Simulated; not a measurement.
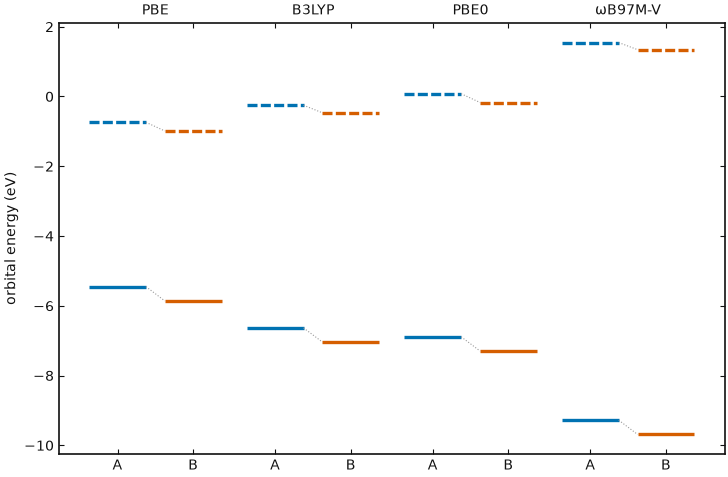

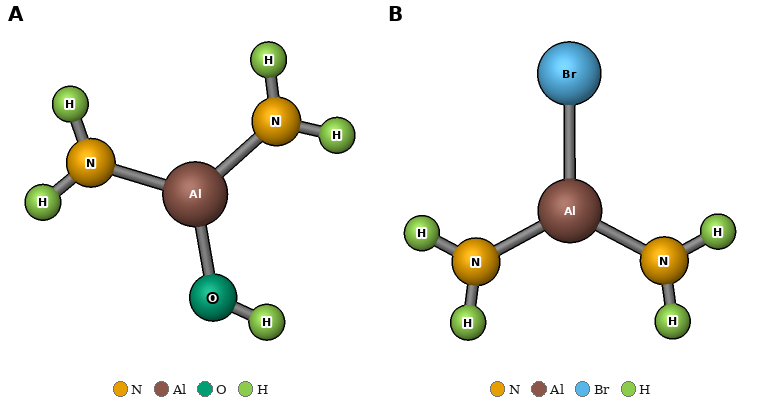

One change: A, AlN₂H₅O (SMILES [NH2][Al]([NH2])[OH]), becomes B, AlN₂H₄Br (SMILES [NH2][Al]([NH2])[Br]). OH on Al is replaced by Br. HOMO (solid) and LUMO (dashed) computed in def2-TZVPP at PBE0-D4/def2-TZVP geometries, both minima by their frequencies, gas phase. Empty levels above zero depend strongly on the basis.

> What does the change do to HOMO and LUMO?

PBE: the HOMO falls by 0.41 eV, the LUMO falls by 0.25 eV, and the separation goes from 4.71 to 4.87 eV. B3LYP: the HOMO falls by 0.41 eV, the LUMO falls by 0.22 eV, and the separation goes from 6.38 to 6.57 eV. PBE0: the HOMO falls by 0.41 eV, the LUMO falls by 0.25 eV, and the separation goes from 6.97 to 7.12 eV. ωB97M-V: the HOMO falls by 0.41 eV, the LUMO falls by 0.20 eV, and the separation goes from 10.82 to 11.03 eV.

> Do the functionals agree on the effect?

They agree on the direction for both levels; the HOMO shift lies between −0.41 and −0.41 eV and the LUMO shift between −0.25 and −0.20 eV, while the separations themselves differ by up to 6.2 eV between functionals.
